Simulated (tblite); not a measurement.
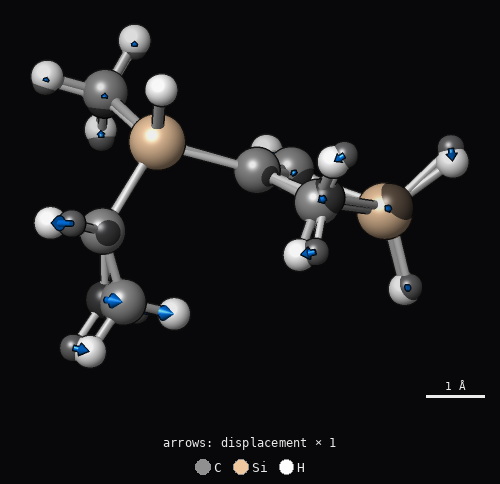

A relaxation of C6H12Si2. The starting structure is drawn faded, the final one solid; blue arrows show the displacements, at their true length. The two geometries are superimposed by the best rigid fit.

The picture is a ball-and-stick view, seen at a tilt.

The calculation used tblite 0.8.0, GFN2-xTB geometry optimisation, gas phase. 

**What did the optimiser do to the structure, and how much energy did it gain?**

The atom that moves furthest after the best rigid fit is an H atom (0.87 Å). By element the largest moves are H 0.87 Å, C 0.38 Å, Si 0.13 Å. Near-neighbour distances that change, for instance: C–Si 1.946 → 1.880 Å, C–Si 1.888 → 1.925 Å, C–C 1.554 → 1.517 Å, C–Si 1.854 → 1.891 Å. Among the angles between lasting bonds that change: Si–C–H 131.5° → 138.3°, H–Si–H 117.5° → 110.8°, C–C–H 132.5° → 126.6°. Among other motions, torsion angles change about C–Si by about 30°. After 129 geometry steps the energy has fallen by 26.6 kJ/mol. The run took 1.9 s on 1 thread of Arm Neoverse N1 (shared host).
